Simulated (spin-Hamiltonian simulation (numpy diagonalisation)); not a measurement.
# Zeeman diagram of an aluminium centre

Levels of a spin Hamiltonian for a spin-1/2 centre with an aluminium nucleus with the field along z. Spin S = 1/2; g = 2.0100, 2.0082 and 2.0095 along x, y and z; A⊥(²⁷Al) = 857 MHz and A∥(²⁷Al) = 978 MHz.

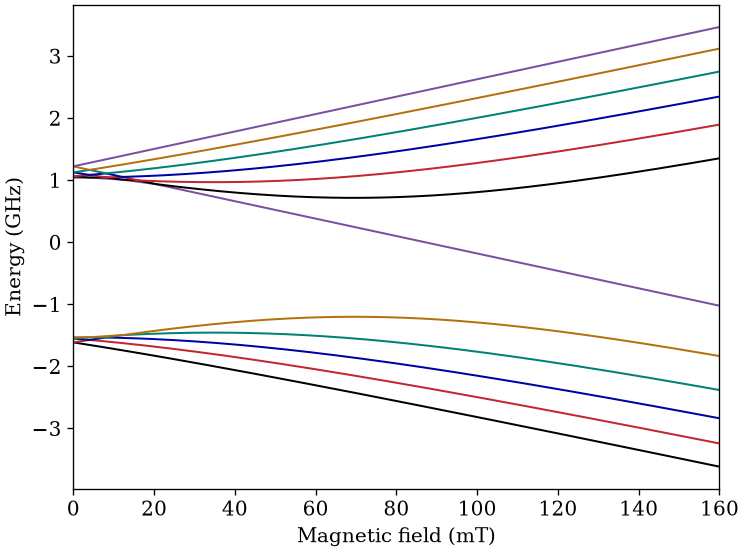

The diagram has 12 levels: 2S + 1 = 2 for the electron spin times 2I + 1 = 6 for the ²⁷Al nucleus. At zero field they fall into seven groups between 0 and 2840 MHz above the lowest. The splitting comes from the hyperfine coupling alone. Towards strong fields the slopes approach ±g μ_B/2h = ±14.1 GHz/T.

Unless a measurement is named, the values are calculated.
